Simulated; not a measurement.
# Calculations on Be3Ag

Part 1: Relaxation

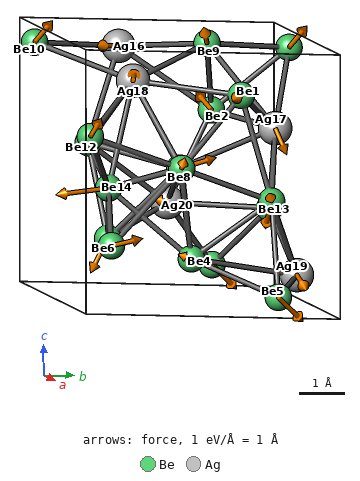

Starting geometry of an amorphous cell of composition Be₃Ag (coarse preliminary run) with the computed forces as orange arrows. The picture is a ball-and-stick view of the cell of the calculation, reduced to other axes (origin shifted), seen slightly off an axis. Lengths and directions refer to the drawn axes.

Case: the quenched liquid.

Level of theory: DFT PBE, scalar-relativistic, plane waves, PAW.

Input file:
```yaml
crystal:
  lattice:
    - [5.99465, 0.008535, -0.164078]
    - [0.008535, 5.839466, 0.003265]
    - [-0.164078, 0.003265, 6.050403]
  atoms:
    - { symbol: Be, position: [0.6188619151, 0.5941744398, 0.8326819883] }
    - { symbol: Be, position: [0.6668724556, 0.2281491981, 0.7004622273] }
    - { symbol: Be, position: [0.4436057233, 0.8460694582, 0.5222850514] }
    - { symbol: Be, position: [0.4327517459, 0.6329698236, 0.2056997692] }
    - { symbol: Be, position: [0.6996683664, 0.345845034, 0.1006848224] }
    - { symbol: Be, position: [0.0503902788, 0.3718818846, 0.2796307207] }
    - { symbol: Be, position: [0.9835357958, 0.4329981381, 0.6840283899] }
    - { symbol: Be, position: [0.3564557861, 0.4865968115, 0.5636960152] }
    - { symbol: Be, position: [0.587945173, 0.9922312818, 0.9802210613] }
    - { symbol: Be, position: [0.94441625, 0.1227986683, 0.9554611295] }
    - { symbol: Be, position: [0.1974420743, 0.9930977928, 0.2334696947] }
    - { symbol: Be, position: [0.1552878055, 0.1232130908, 0.5795740757] }
    - { symbol: Be, position: [0.7212332957, 0.5305243406, 0.4423033465] }
    - { symbol: Be, position: [0.1322660704, 0.728560585, 0.4556531768] }
    - { symbol: Be, position: [0.8561014718, 0.0772787519, 0.3516680678] }
    - { symbol: Ag, position: [0.3237316551, 0.3123055588, 0.9254345566] }
    - { symbol: Ag, position: [0.8230282391, 0.8660554498, 0.6789899319] }
    - { symbol: Ag, position: [0.239182772, 0.7689556749, 0.8595290914] }
    - { symbol: Ag, position: [0.875103323, 0.7388598551, 0.1394591819] }
    - { symbol: Ag, position: [0.4860433982, 0.1994974345, 0.3510005038] }
  symmetry: { detect: false }
basis:
  ecutwfc: 420
kpoints:
  mp_grid: { grid: [2, 2, 2], shift: [0.5, 0.5, 0.5] }
hamiltonian:
  xc: pbe
scf:
  occupations: { method: gaussian, width: 0.1 }
  lower_state_search: "off"
output:
  forces: true
  stress: true
  eigenvalues: true
relax:
  adjacent_minimum: "off"
  f_tol: 0.04
  max_steps: 70
  cell: { stress_tol: 0.3 }
```

Command:
```bash
dft run input.yaml --threads 2 --pin off --max-ram 5120MiB --backend cpu --events-out ev --progress --plain --runs-dir out
```

**What follows when this structure is relaxed?**

It isn't relaxed: the largest force vector, on Be14, is 1.32 eV/Å. The final displacements follow the starting forces only in part (cosine between the two patterns 0.42). The energy falls by 73.5 meV per atom in 5 accepted moves (7 points after the start). Largest force component left free by the constraints: 1.3 eV/Å at the start, 0.037 eV/Å at the end. The pressure goes from 3.15 to 0.00 GPa. The line search rejected the trial step at point 5 of the run, counted from 0. The SCF was repeated once at an unchanged geometry on a basis and grid sized afresh for the cell, which shifted the energy by 0.1 meV per atom at most. The largest move relative to the cell is that of Be3, 0.58 Å roughly along [0 1 −2]. By element the largest moves are Be 0.58 Å, Ag 0.41 Å. The volume changes by +0.3 %, with a 5.839 → 6.093 Å (+4.3 %), b 5.997 → 5.876 Å (−2.0 %), c 6.053 → 5.938 Å (−1.9 %), α 93.1° → 87.3°, γ 90.2° → 90.3°. Near-neighbour distances that change, for instance: Be3–Be12 2.404 → 3.170 Å, Be7–Ag19 3.378 → 2.653 Å, Be2–Be12 3.117 → 2.393 Å, Be4–Be13 2.264 → 2.778 Å. Bond angles that change, for instance: Be3–Be4–Ag19 90.8° → 68.6°, Be5–Be13–Be7 118.8° → 140.5°, Ag18–Be4–Ag20 128.3° → 147.3°. The run took 41 s on 2 threads of Arm Neoverse V2, on a shared host, peak memory 0.56 GiB.

Limits of the set-up: the k-point mesh may be coarse for a cell with partly filled bands; the periodic images lie only 5.8 Å apart, so the values are limited by the cell's size.

Part 2: Dynamics

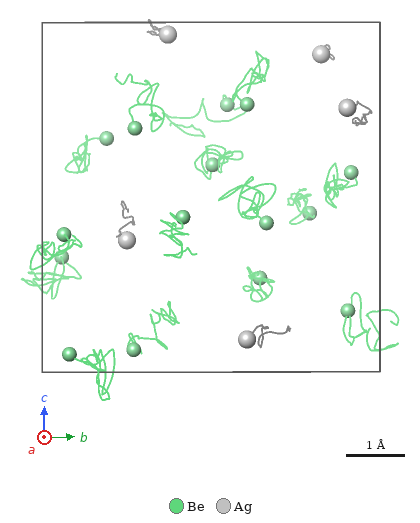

Molecular dynamics of an amorphous cell of composition Be3Ag (20 atoms in the cell), 375 fs long. It starts from the last geometry of an earlier run, with fresh velocities. Lines trace each atom's path, in the colour of its element; spheres stand at the starting positions. Seen along the a axis in the simulation cell.

Method: DFT PBE, scalar-relativistic, plane waves, PAW. Set-up: plane-wave cutoff 420 eV; k-point mesh 1 × 1 × 1; Fermi-Dirac smearing 0.133 eV; set temperature 1540 K; time step 1.5 fs.

### What do the traces tell about the motion?

In the second half of the run the atoms are, in the root-mean-square, this far from where they began (common drift taken out): Be 0.69 Å, Ag 0.43 Å. Against the typical shortest distance between atoms in the first frame, about 2.1 Å these are large excursions, but over 375 fs one can't yet tell strong vibration from the start of diffusion. Over the second half the temperature averages 1471 K (spread ±222 K). The potential energy still changes at the end, so equilibrium isn't shown. The potential energy in the second half lies on average 37.4 meV per atom below the first frame. The mean pressure there is 9.8 GPa.

Limits of the set-up: the k-point mesh may be coarse for a cell with partly filled bands; the periodic images lie only 5.8 Å apart, so the values are limited by the cell's size.

Cost: 3.4 min on 2 threads of Arm Neoverse V2, on a shared host, peak memory 0.46 GiB.

Part 3: Dynamics

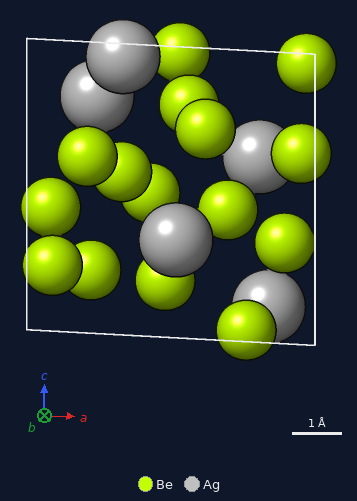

Starting frame of a dynamics run of an amorphous cell of composition Be$_{3}$Ag (20 atoms in the cell). It starts from the last geometry of an earlier run, with fresh velocities. A spheres-only model of the simulation cell, seen along the b axis.

The calculation used DFT PBE, scalar-relativistic, plane waves, PAW.

Input file:
```yaml
crystal:
  lattice:
    - [5.99465, 0.008535, -0.164078]
    - [0.008535, 5.839466, 0.003265]
    - [-0.164078, 0.003265, 6.050403]
  atoms:
    - { symbol: Be, position: [0.5630397729, 0.6128629157, 0.8020451227] }
    - { symbol: Be, position: [0.6197640969, 0.2488546144, 0.7223834223] }
    - { symbol: Be, position: [0.4278255963, 0.8122608291, 0.4929734371] }
    - { symbol: Be, position: [0.4799789908, 0.6123209129, 0.19479292] }
    - { symbol: Be, position: [0.761179818, 0.3928498215, 0.0395920624] }
    - { symbol: Be, position: [0.0885788615, 0.3667624286, 0.2257115946] }
    - { symbol: Be, position: [0.9527669909, 0.3714844049, 0.6567084843] }
    - { symbol: Be, position: [0.3292493039, 0.4786550338, 0.5603232447] }
    - { symbol: Be, position: [0.5314244868, 0.9688978165, 0.9802055158] }
    - { symbol: Be, position: [0.9699725019, 0.1205680924, 0.9668266902] }
    - { symbol: Be, position: [0.2229695076, 0.9472153823, 0.217054777] }
    - { symbol: Be, position: [0.2097146177, 0.11135748, 0.6067269891] }
    - { symbol: Be, position: [0.6976759374, 0.5191800123, 0.4488352645] }
    - { symbol: Be, position: [0.0828907615, 0.7403578306, 0.4251105008] }
    - { symbol: Be, position: [0.8944304953, 0.1164593442, 0.3463103303] }
    - { symbol: Ag, position: [0.3337867243, 0.2731579413, 0.9557427647] }
    - { symbol: Ag, position: [0.8081577686, 0.8954831049, 0.636932759] }
    - { symbol: Ag, position: [0.2438908458, 0.7705761283, 0.8152702025] }
    - { symbol: Ag, position: [0.8387031767, 0.7453916303, 0.1244890983] }
    - { symbol: Ag, position: [0.5174008753, 0.1951567788, 0.336195751] }
  symmetry: { detect: false }
basis:
  ecutwfc: 420
  xc_grid: 1
kpoints:
  mp_grid: { grid: [1, 1, 1], shift: [0.25, 0.25, 0.25] }
hamiltonian:
  xc: pbe
scf:
  occupations: { method: fermi_dirac, width: 0.05 }
  lower_state_search: "off"
  convergence: { dr2_threshold: 1.0e-05 }
output:
  forces: true
  stress: true
md:
  timestep: 1.5
  n_steps: 250
  ensemble: nvt_langevin
  friction: 0.03
  temperature: 300.0
  initial_velocities: maxwell_boltzmann
  seed: 60163
```

Command:
```bash
dft run input.yaml --threads 2 --pin off --max-ram 5120MiB --backend cpu --events-out ev --progress --plain --runs-dir out
```

Predict how the run goes.

Answer. Over the second half the temperature averages 282 K (spread ±57 K). The potential energy in the second half lies on average 102 meV per atom below the first frame. The first frame is far from relaxed (forces up to 3.0 eV/Å), so much of the motion is the structure settling. The mean pressure there is 3.2 GPa. In the second half of the run the atoms are, in the root-mean-square, this far from where they began (common drift taken out): Be 0.30 Å, Ag 0.25 Å. That is small against the typical shortest distance between atoms in the first frame, about 2.1 Å: the atoms vibrate about their sites and the arrangement holds.

Along the run (each row but the first and the last is the mean over the interval that it begins):

| time (fs) | potential energy (meV/atom) | T (K) | p (GPa) |
| --- | --- | --- | --- |
| 0.0 | 0.0 | 285 | 7.2 |
| 61.5 | -83.4 | 363 | 4.0 |
| 123.0 | -83.1 | 306 | 4.0 |
| 184.5 | -100.5 | 325 | 3.4 |
| 246.0 | -99.4 | 249 | 3.2 |
| 307.5 | -104.4 | 270 | 3.0 |
| 369.0 | -98.8 | 310 | 3.3 |

The paths of the atoms:

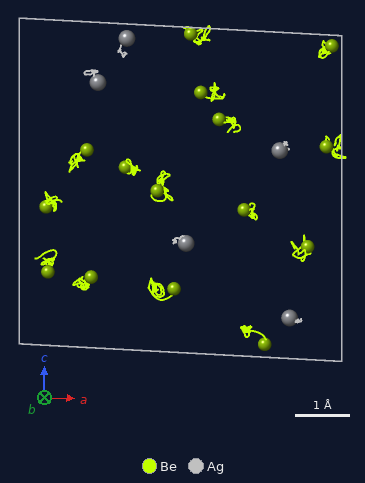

Limits of the set-up: the k-point mesh may be coarse for a cell with partly filled bands; the periodic images lie only 5.8 Å apart, so the values are limited by the cell's size.
